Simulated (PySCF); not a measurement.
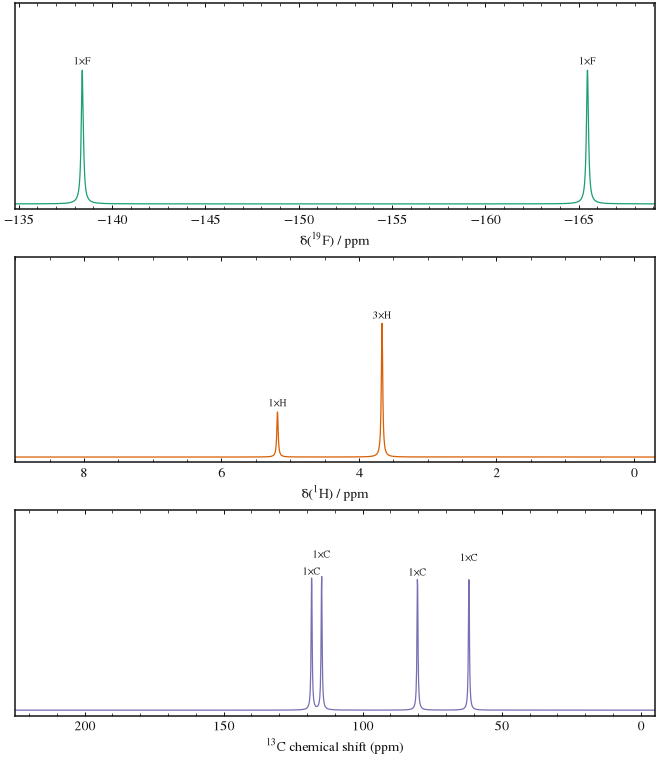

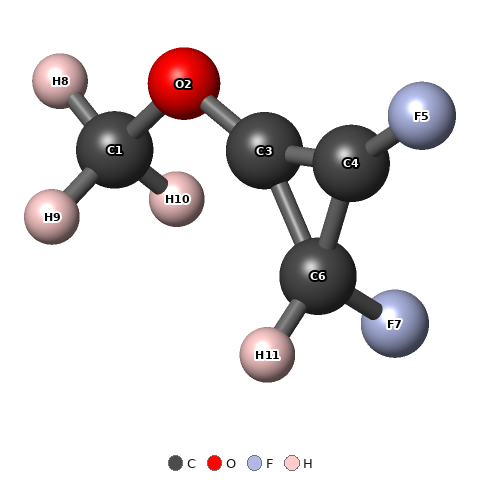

Spectrum and numbered structure of C₄H₄F₂O, SMILES COC1=C(F)[C@@H]1F. GIAO shifts, WP04/pcSseg-2, PySCF, at a PBE0-D3(BJ)/def2-SVP geometry (no frequency check), against CFCl₃ for ¹⁹F, TMS for ¹H and TMS for ¹³C computed at the same level (¹⁹F: this reference is a hard case for the method, so all values can be off together by tens of ppm, and differences between signals are safer). Gas phase, fully decoupled, line heights follow the number of nuclei, widths are arbitrary (no quadrupolar broadening); values of one conformer, averaged over methyl-type rotors and exact or near symmetry; other conformers aren't averaged in.

### Assign the ¹⁹F signals to the numbered atoms.

```
δ (ppm)  nuclei  atoms
 −138.4       1     F7
 −165.5       1     F5
```

### Assign the ¹H signals to the numbered atoms.

| δ (ppm) | nuclei | atoms |
| --- | --- | --- |
| 5.18 | 1 | H11 |
| 3.66 | 3 | H8, H9, H10 |

### Which ¹³C nuclei are the least shielded, and which the most?

Least shielded: C4 at 118.4 ppm. Most shielded: C1 at 61.8 ppm.

Timing: the WP04/pcSseg-2 NMR shielding run behind this (11 atoms in its input) needed 36 s of wall time on one thread (processor not recorded).
